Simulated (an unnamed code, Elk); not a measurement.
**Bonding as seen by X-rays: SnIrOs**

Structure refinements treat a crystal as free atoms side by side. For a made-up structure of SnIrOs (cell and positions from a PBEsol relaxation) the runs below show what the calculated density changes in F(hkl).

Program: Elk 11.2.3 (patched build). Level of theory: DFT, PBE, all-electron APW+lo, Dirac cores, scalar-relativistic bands, static density, no spin. Results are calculated unless marked as measured.

The structure was built from a prototype and need not be the compound's stable phase.

### 1. Starting point

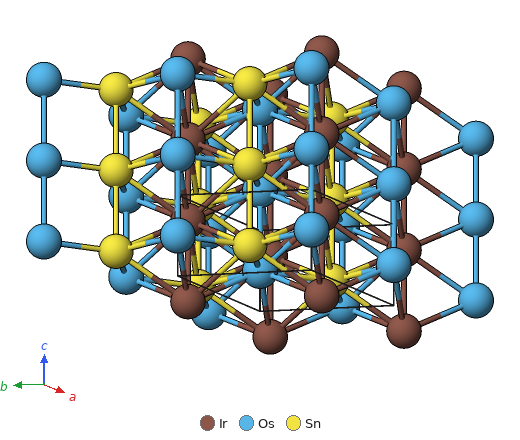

Start, viewed from a free direction; iridium brown, osmium blue, tin yellow. 2×2×3 cells are drawn. Some periodic images of atoms are drawn too.

### 2. Ground state and structure factors

An all-electron density is needed, since X-rays see the cores too. Task 0 finds the density and task 195 Fourier-transforms it; tshift is off so that phases refer to the origin typed.

The input, elk.in:

```
tasks
  0
  195

xctype
  20

spinpol
  .false.

rgkmax
  7.0

gmaxvr
  14.0

lmaxo
  7

lmaxapw
  8

swidth
  0.002

tshift
  .false.

ramdisk
  .false.

hmaxvr
  5.5

maxscl
  120

epspot
  1e-06

sppath
  './'

avec
  8.41606932402 0.00000000000 0.00000000000
  -4.20803466201 7.28852983461 0.00000000000
  0.00000000000 0.00000000000 5.34325251572

atoms
  3
  'Ir.in'
  1
  0.6666666667 0.3333333333 0.0000000000   0.000000 0.000000 0.000000
  'Os.in'
  1
  0.0000000000 0.0000000000 0.5000000000   0.000000 0.000000 0.000000
  'Sn.in'
  1
  0.3333333333 0.6666666667 0.5000000000   0.000000 0.000000 0.000000

ngridk
  6 6 8
```

The run is started by

```sh
$ OMP_NUM_THREADS=4 elk
```

Numbers of over 12 decimals in the logs are rounded to 6 here.

The log of the run:

```text
┌─────────────────────────┐
│ Elk code version 11.2.3 │
└─────────────────────────┘

All units are atomic (Hartree, Bohr, etc.)

┌─────────────────────────────────────────────────┐
│ Ground-state run starting from atomic densities │
└─────────────────────────────────────────────────┘

Lattice vectors :
   8.416069324       0.000000000       0.000000000
  -4.208034662       7.288529835       0.000000000
   0.000000000       0.000000000       5.343252516

Reciprocal lattice vectors :
  0.7465700513      0.4310324201      -0.000000000
   0.000000000      0.8620648402       0.000000000
   0.000000000      -0.000000000       1.175910232

Unit cell volume      :    327.7592362
Brillouin zone volume :   0.7568061737

Muffin-tin inner radius fraction :   0.1000000000E-01

Nuclei treated as point charges

Species : 1 (Ir)
 parameters loaded from : Ir.in
 name : iridium
 nuclear charge    :   -77.00000000
 electronic charge :    77.00000000
 atomic mass :    350390.1562
 muffin-tin radius :    2.646626258
 number of radial points in muffin-tin :   1393
 inner part over the whole radius :   0.9890785184E-02
 number on inner part of muffin-tin    :    998
 approximate nuclear radius :   0.1024342351E-03
 number of mesh points to nuclear radius :    524
 atomic positions (lattice), magnetic fields (Cartesian) :
  1 :   0.66666667  0.33333333  0.00000000    0.00000000  0.00000000  0.00000000

Species : 2 (Os)
 parameters loaded from : Os.in
 name : osmium
 nuclear charge    :   -76.00000000
 electronic charge :    76.00000000
 atomic mass :    346768.0767
 muffin-tin radius :    2.493565869
 number of radial points in muffin-tin :   1393
 inner part over the whole radius :   0.9961465312E-02
 number on inner part of muffin-tin    :    997
 approximate nuclear radius :   0.1019601503E-03
 number of mesh points to nuclear radius :    525
 atomic positions (lattice), magnetic fields (Cartesian) :
  1 :   0.00000000  0.00000000  0.50000000    0.00000000  0.00000000  0.00000000

Species : 3 (Sn)
 parameters loaded from : Sn.in
 name : tin
 nuclear charge    :   -50.00000000
 electronic charge :    50.00000000
 atomic mass :    216395.0922
 muffin-tin radius :    2.315454021
 number of radial points in muffin-tin :   1193
 inner part over the whole radius :   0.9980387390E-02
 number on inner part of muffin-tin    :    848
 approximate nuclear radius :   0.8828114845E-04
 number of mesh points to nuclear radius :    431
 atomic positions (lattice), magnetic fields (Cartesian) :
  1 :   0.33333333  0.66666667  0.50000000    0.00000000  0.00000000  0.00000000

Total number of atoms per unit cell :    3
Total muffin-tin volume :    194.5995326
 ratio of muffin-tin to unit cell volume :   0.5937270750

Spin treatment :
 spin-unpolarised

Number of Bravais lattice symmetries :   24
Number of crystal symmetries         :   12
Crystal has no inversion symmetry
Complex Hermitian eigensolver will be used

k-point grid :      6     6     8
k-point offset :    0.000000000       0.000000000       0.000000000
k-point set is reduced with full crystal symmetry group
Total number of k-points :       50

Muffin-tin radius times maximum |G+k| :    7.000000000
 using average radius
Maximum |G+k| for APW functions       :    2.816657280
Maximum (1/2)|G+k|²                   :    3.966779117
Maximum |G| for potential and density :    14.00000000
Constant for pseudocharge density :    9
 order of it for each species :   16  16  16
 order of it for pair densities of each species (exact exchange by exxq0 0: 17) :   11  10   8
Radial integration step length :    1

G-vector grid sizes :     40    40    24
Number of G-vectors :    15221

Maximum angular momentum used for
 APW functions            :    8
 outer part of muffin-tin :    7
 inner part of muffin-tin :    2

Total nuclear charge    :   -203.0000000
Total core charge       :    124.0000000
Total valence charge    :    79.00000000
Total excess charge     :    0.000000000
Total electronic charge :    203.0000000

[...]
total energy                :     -41320.302886126

Density of states at Fermi energy :    127.9877410
 (states/Hartree/unit cell)

Estimated indirect band gap :   0.2365889436E-02
 from k-point 10 to k-point 31
Estimated direct band gap   :   0.4115991028E-02
 at k-point 17

Charges :
 core                        :    124.0000000
 valence                     :    79.00000000
 interstitial                :    5.316231667
 muffin-tins (core leakage)
  species : 1 (Ir)
   atom 1                    :    75.84756907     (  0.5739318988E-03)
  species : 2 (Os)
   atom 1                    :    74.34898467     ( -0.1215277479E-07)
  species : 3 (Sn)
   atom 1                    :    47.48721459     (  0.3834424992E-03)
 total in muffin-tins        :    197.6837683
 total calculated charge     :    202.9985544
 total charge                :    203.0000000
 error                       :   0.1445624666E-02

RMS change in Kohn-Sham potential (target) :   0.1153181618     (  0.1000000000E-05)
Absolute change in total energy (target)   :   0.1150935943     (  0.1000000000E-03)

[... loops 3 to 15 left out ...]

┌──────────────────┐
│ Loop number : 16 │
└──────────────────┘

Energies :
 Fermi                       :     0.451236
 sum of occupied eigenvalues :     -25269.916928989
 electron kinetic            :      46478.356590223
 core electron kinetic       :      44725.617352866
 Coulomb                     :     -86941.575869155
 Coulomb potential           :     -70628.883256083
 nuclear-nuclear             :     -4213.6427789041
 electron-nuclear            :     -94934.266415835
 Hartree                     :      12206.333325584
 Madelung                    :     -51627.134241113
 xc potential                :     -1119.3902631288
 exchange                    :     -843.72746476049
 correlation                 :     -12.131129050818
 electron entropic           :    -0.19127701285501E-02
 total energy                :     -41319.079785513

Density of states at Fermi energy :    150.8798242
 (states/Hartree/unit cell)

Estimated indirect band gap :   0.9434652852E-03
 from k-point 28 to k-point 31
Estimated direct band gap   :   0.3407775639E-02
 at k-point 40

Charges :
 core                        :    124.0000000
 valence                     :    79.00000000
 interstitial                :    5.155521035
 muffin-tins (core leakage)
  species : 1 (Ir)
[...]
species : 2 (Os)
[...]
species : 3 (Sn)
[...]
total in muffin-tins        :    197.8444790
 total calculated charge     :    202.9985841
 total charge                :    203.0000000
 error                       :   0.1415925415E-02

RMS change in Kohn-Sham potential (target) :   0.1528476693E-06 (  0.1000000000E-05)
Absolute change in total energy (target)   :   0.7066407125E-04 (  0.1000000000E-03)

Convergence targets achieved

┌──────────────────┐
│ Loop number : 17 │
└──────────────────┘

Energies :
 Fermi                       :     0.451236
 sum of occupied eigenvalues :     -25269.916931312
 electron kinetic            :      46478.356594463
 core electron kinetic       :      44725.617357000
 Coulomb                     :     -86941.575871218
 Coulomb potential           :     -70628.883259379
 nuclear-nuclear             :     -4213.6427789041
 electron-nuclear            :     -94934.266417067
 Hartree                     :      12206.333324753
 Madelung                    :     -51627.134241529
 xc potential                :     -1119.3902663963
 exchange                    :     -843.72746475885
 correlation                 :     -12.131129046291
 electron entropic           :    -0.19127702267334E-02
 total energy                :     -41319.079783330

Density of states at Fermi energy :    150.8798308
 (states/Hartree/unit cell)

Estimated indirect band gap :   0.9434698189E-03
 from k-point 28 to k-point 31
Estimated direct band gap   :   0.3407767898E-02
 at k-point 40

Charges :
 core                        :    124.0000000
 valence                     :    79.00000000
 interstitial                :    5.155520950
 muffin-tins (core leakage)
  species : 1 (Ir)
   atom 1                    :    75.91821693     (  0.5444639230E-03)
  species : 2 (Os)
   atom 1                    :    74.32038033     ( -0.2368042118E-07)
  species : 3 (Sn)
   atom 1                    :    47.60588179     (  0.3675516343E-03)
 total in muffin-tins        :    197.8444791
 total calculated charge     :    202.9985841
 total charge                :    203.0000000
 error                       :   0.1415925494E-02

┌──────────────────────────────┐
│ Self-consistent loop stopped │
└──────────────────────────────┘

Warning : core states of species 1 leak from the muffin-tin :   0.5444639230E-03

Warning : core states of species 3 leak from the muffin-tin :   0.3675516343E-03

Wrote STATE.OUT
```

It took 38 s on 4 threads of Arm Neoverse V2, shared host; peak memory 0.21 GiB; 2.2 min of CPU time.

SFACRHO.OUT:

```text

h k l indices transformed by vhmat matrix:
   1.000000000       0.000000000       0.000000000    
   0.000000000       1.000000000       0.000000000    
   0.000000000       0.000000000       1.000000000    

      h      k      l  multipl.   |H|            Re(F)            Im(F)           |F|

      0      0      0      1   0.0000000       203.00000     -0.76794925E-18   203.00000    
      0     -1      0      3  0.86206484       12.117337      -22.719887       25.749235    
      1     -1      0      3  0.86206484       12.117337       22.719887       25.749235    
      0      0     -1      2   1.1759102      -40.687435     -0.60294644E-13   40.687435    
     -1      0     -1      6   1.4580537      -74.926218       89.009264       116.34684    
     -1      1      1      6   1.4580537      -74.926218      -89.009264       116.34684    
      2     -1      0      6   1.4931401       164.10720      0.15372783E-07   164.10720    
     -2      0      0      3   1.7241297       10.967214      -20.540449       23.284970    
      2      0      0      3   1.7241297       10.967214       20.540449       23.284970    
     -1      2      1     12   1.9005873      -34.689932     -0.59322965E-07   34.689932    
     -2      2      1      6   2.0869566      -67.277059       78.589381       103.45286    
      0      2     -1      6   2.0869566      -67.277060      -78.589381       103.45286    
     -2     -1      0      6   2.2808092       10.370698       19.141413       21.770279    
     -2      3      0      6   2.2808092       10.370698      -19.141413       21.770279    
      0      0     -2      2   2.3518205       139.82145      0.97338154E-13   139.82145    
      1      0      2      6   2.5048384       10.133143      -18.731562       21.296760    
      1     -1      2      6   2.5048384       10.133142       18.731562       21.296760    
     -3      2     -1     12   2.5660973      -62.139622      -71.699823       94.879909
```

Elk indexes on the primitive cell of elk.in and gives |H| = 4π sin θ/λ in inverse bohr. Below, one row stands for each form hkl of the conventional cell (m members, Friedel mates merged), F is for one primitive cell and the density is static (no thermal factor). Free-atom factors are Waasmaier and Kirfel's, and R is Σm||F|−|F'||/Σm|F|.

| hkl | m | sin θ/λ (Å⁻¹) | abs F, DFT | neutral atoms | diff. | abs of complex diff. |
| --- | --- | --- | --- | --- | --- | --- |
| 100 | 6 | 0.130 | 25.749 | 25.630 | +0.119 | 0.120 |
| 001 | 2 | 0.177 | 40.687 | 40.680 | +0.007 | 0.007 |
| 101 | 12 | 0.219 | 116.347 | 116.499 | -0.152 | 0.155 |
| 110 | 6 | 0.225 | 164.107 | 164.586 | -0.479 | 0.479 |
| 200 | 6 | 0.259 | 23.285 | 23.351 | -0.066 | 0.102 |
| 111 | 12 | 0.286 | 34.690 | 34.788 | -0.098 | 0.098 |
| 201 | 12 | 0.314 | 103.453 | 103.684 | -0.231 | 0.240 |
| 210 | 12 | 0.343 | 21.770 | 21.883 | -0.113 | 0.113 |
| 002 | 2 | 0.354 | 139.821 | 139.785 | +0.036 | 0.036 |
| 102 | 12 | 0.377 | 21.297 | 21.314 | -0.018 | 0.018 |
| 211 | 24 | 0.386 | 94.880 | 94.911 | -0.031 | 0.064 |
| 300 | 6 | 0.389 | 133.638 | 133.726 | -0.088 | 0.088 |
| 112 | 12 | 0.419 | 128.912 | 128.829 | +0.083 | 0.083 |
| 301 | 12 | 0.427 | 28.231 | 28.167 | +0.064 | 0.066 |
| 202 | 12 | 0.439 | 20.318 | 20.300 | +0.018 | 0.019 |
| 220 | 6 | 0.449 | 124.144 | 124.159 | -0.015 | 0.015 |
| 310 | 12 | 0.467 | 19.716 | 19.832 | -0.116 | 0.127 |
| 221 | 12 | 0.483 | 26.096 | 26.009 | +0.087 | 0.087 |
| 212 | 24 | 0.493 | 19.372 | 19.421 | -0.049 | 0.053 |
| 311 | 24 | 0.500 | 82.909 | 82.945 | -0.036 | 0.061 |
| 400 | 6 | 0.518 | 18.929 | 18.996 | -0.067 | 0.068 |
| 302 | 12 | 0.526 | 113.433 | 113.415 | +0.018 | 0.018 |

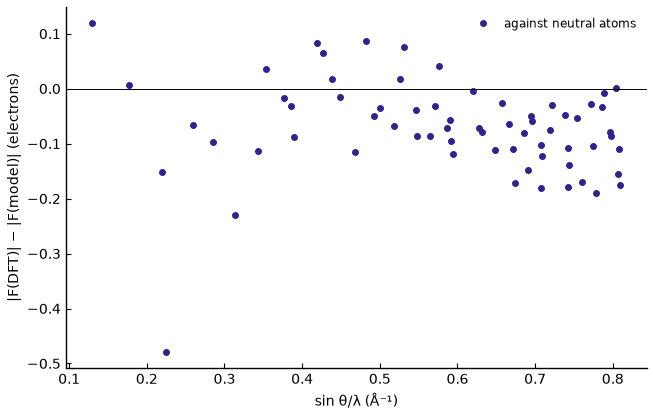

Difference between the calculated structure factors and the independent-atom ones.

### 3. The highest occupied states alone

An energy window below the Fermi level keeps the highest occupied states, to see at which angles they scatter; shallow core shells can lie inside it and anion s states outside. No new self-consistency is needed.

elk.in: that of step 2 with these lines changed.

```diff
@@ -1,3 +1,2 @@
 tasks
-  0
   195
@@ -40,2 +39,5 @@
 
+wsfac
+  0.083740 0.751240
+
 sppath
```

The run is started by

```sh
$ OMP_NUM_THREADS=4 elk
```

The log of the run:

```text
┌─────────────────────────────────┐
│ Elk code version 11.2.3 started │
└─────────────────────────────────┘

Info(readinput): the functional depends on the density's gradient
 muffin-tin radial points multiplied by    2.00000
 (not where nrmtscf is given)

┌────────────────────┐
│ Current task : 195 │
└────────────────────┘
Info(checkmt): changed muffin-tin radius of species 1 (Ir) from   2.8000 to   2.6466
Info(checkmt): changed muffin-tin radius of species 2 (Os) from   2.8000 to   2.4936
Info(checkmt): changed muffin-tin radius of species 3 (Sn) from   2.6000 to   2.3155

Info(sfacrho): density structure factors written to SFACRHO.OUT

 Energy window :   0.8374000000E-01  0.7512400000

┌──────────────────┐
│ Elk code stopped │
└──────────────────┘
```

Run time: 6.6 s. Hardware: 4 threads; peak memory 0.16 GiB.

States within 10 eV below the Fermi level hold 19.99 electrons; any levels below the window count with the cores. Their amplitudes can exceed the total, where window and core parts have opposite phase:

| hkl | sin θ/λ (Å⁻¹) | abs F, window | abs F, all |
| --- | --- | --- | --- |
| 100 | 0.130 | 3.871 | 25.749 |
| 001 | 0.177 | 0.304 | 40.687 |
| 101 | 0.219 | 3.213 | 116.347 |
| 110 | 0.225 | 3.274 | 164.107 |
| 200 | 0.259 | 1.156 | 23.285 |
| 111 | 0.286 | 0.356 | 34.690 |
| 201 | 0.314 | 0.657 | 103.453 |
| 210 | 0.343 | 0.190 | 21.770 |
| 002 | 0.354 | 0.427 | 139.821 |
| 102 | 0.377 | 0.073 | 21.297 |

[end of part 1 of 2]

[Logs are printed without paths, hosts, clocks, repeated set-up lines and the standing remarks that a program may print on its own settings, such as how far it seeks lower states.]

[Hosts, paths, dates, database ids (printed as entryN), source tags and the programs' standing remarks are cut or masked in the printed files.]
